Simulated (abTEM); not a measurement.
# How MgH₂ diffracts electrons along [001]

MgH₂ (space group P4₂/mnm, No. 136); a = 4.537 Å and c = 2.993 Å. A parallel beam of 300 keV electrons enters along [001]; the intensities behind ever thicker crystals come from a multislice simulation (abTEM), averaged over 3 snapshots of vibrating atoms. Each diffracted beam stands for itself alone; its equivalents by symmetry are as strong.

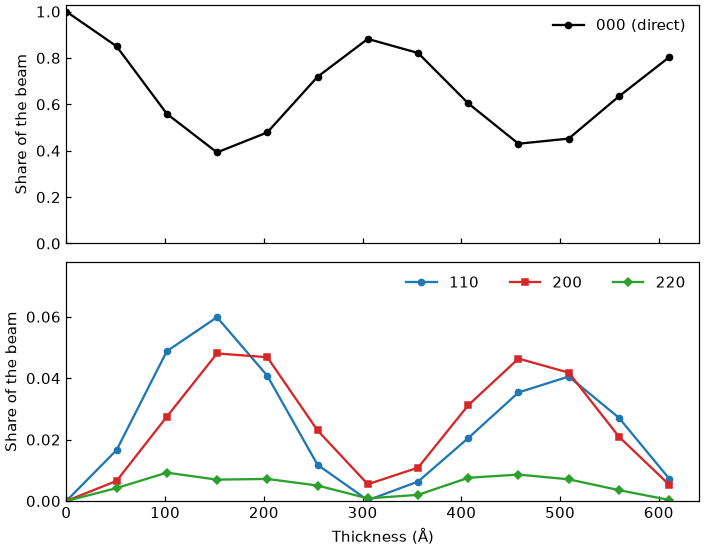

The direct beam falls to 39 % near 153 Å and is back at 88 % near 305 Å. Electrons scatter so strongly that those in the diffracted beams are scattered back again; in thick crystals intensity swings to and fro between the beams. The strongest diffracted beam, 110, reaches 6.0 % at 153 Å. The points lie 51 Å apart, so quicker swings would not show.

Cost of the run (abTEM, diffraction pattern, MgH2): 30 s of wall time on 1 thread of Arm Neoverse V2, shared host.
